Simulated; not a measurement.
# BNH$_{6}$: single-point calculation

- system: BNH$_{6}$
- method: wB97X-V/aug-cc-pVDZ, RKS

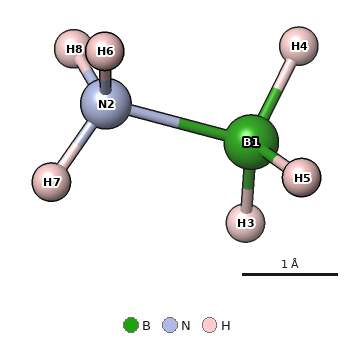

Fig. 1: The input geometry (ball-and-stick view, seen at a tilt; atoms are numbered from 1 in the order of the input). Bond lengths as drawn: B–H 1.19 to 1.21 Å, B–N 1.62 Å and H–N 1.01 to 1.03 Å.

Input
```yaml
crystal:
  periodic: [false, false, false]
  atoms:
    - {symbol: B, position_ang: [1.394650, -0.426920, 0.770280]}
    - {symbol: "N", position_ang: [-0.041340, -0.790610, 1.435860]}
    - {symbol: H, position_ang: [1.595650, -1.246080, -0.079580]}
    - {symbol: H, position_ang: [1.251120, 0.674060, 0.285500]}
    - {symbol: H, position_ang: [2.215330, -0.442910, 1.631460]}
    - {symbol: H, position_ang: [-0.158420, -0.268790, 2.296040]}
    - {symbol: H, position_ang: [-0.110720, -1.782800, 1.625050]}
    - {symbol: H, position_ang: [-0.757470, -0.491930, 0.756220]}
basis:
  gaussian:
    orbitals: aug-cc-pVDZ
hamiltonian:
  xc: {name: wB97X-V}
```

Launched with:
```bash
dft run input.yaml --threads 1 --pin off --max-ram 2610MiB --events-out events.jsonl --progress --plain --runs-dir runs
```

The program's output
```
Functional definition: wB97X-V
  name "wB97X-V"
  parameter omega = 0.3/bohr
  parameter cx = 0.167
  parameter cx1 = 0.603
  parameter cx2 = 1.194
  parameter css0 = 0.556
  parameter css1 = -0.257
  parameter cos0 = 1.219
  parameter cos1 = -1.850
  parameter b = 6.0
  parameter c = 0.01
  exchange = spin_sum(e_x_unif_sr(omega)*poly(b97_u_x, 1 - cx, cx1, cx2)) + cx*exact_x_sr(omega) + exact_x_lr(omega)
  correlation = spin_sum(e_c_pw_same_spin*poly(b97_u_same, css0, css1))
      + integral(e_c_pw_opposite_spin*poly(b97_u_opposite, cos0, cos1)) + vv10(b, c)
835 factors; their error is unknown
423 factors; integrals over basis functions are off by at most 1.1e-5 eV
mean field evaluation 1: about -2260.3583 eV, gradient 3.8e1 eV
mean field evaluation 2: about -2262.0783 eV, gradient 2.9e1 eV
mean field evaluation 4: about -2263.7379 eV, gradient 8.6e-1 eV
mean field evaluation 8: about -2263.7242 eV, gradient 1.8e-1 eV
mean field -2263.72430175 eV, -83.1903336818 hartree, gradient 2.3e-5 eV, S^2 0.000000; 0 other end points of the search recorded, 0 dependent functions left out
reference -2263.72429856 eV, -83.1903335645 hartree; 9, 9 occupied and 91, 91 virtual orbitals, 835 factors
Total energy: -2263.72429856 eV, -83.1903335645 hartree
```

Summary

| quantity | value |
| --- | --- |
| outcome | converged |
| total energy | −83.190334 hartree |
| basis functions | 100 |
| SCF solution under orbital rotations | stable |
| hardware | 1 thread of Intel Xeon @ 2.70GHz, 189 GiB of memory available, shared host |
| wall time | 6.6 s |
| peak memory | 0.21 GiB |
